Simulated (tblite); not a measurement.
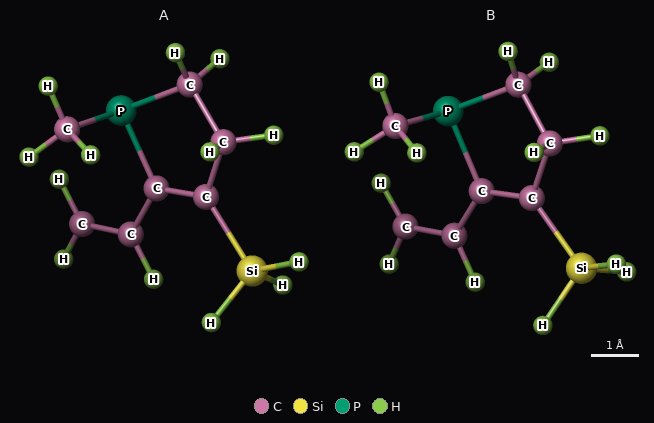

Two geometries of C7H13PSi, drawn at one scale. One is the start of a relaxation, the other its converged end. The picture is a ball-and-stick view, seen at a tilt.

Theory: GFN2-xTB geometry optimisation, gas phase (tblite 0.8.0). 

Which geometry has the lower energy?

Structure A is the relaxed one. The energy falls by 14.0 kJ/mol in 120 geometry steps. The atom that moves furthest after the best rigid fit is an H atom (0.49 Å). Largest moves by element: H 0.49 Å, C 0.11 Å, Si 0.08 Å, P 0.06 Å. Some distances before and after: C–P 1.876 → 1.843 Å, C–P 1.835 → 1.861 Å, C–Si 1.859 → 1.884 Å, H–Si 1.486 → 1.465 Å. Bond angles that change, for instance: Si–C–C 114.9° → 119.2°, C–C–H 116.6° → 120.4°, C–C–P 110.5° → 114.1°. The run took 1.9 s on 1 thread of Arm Neoverse N1, on a shared host.
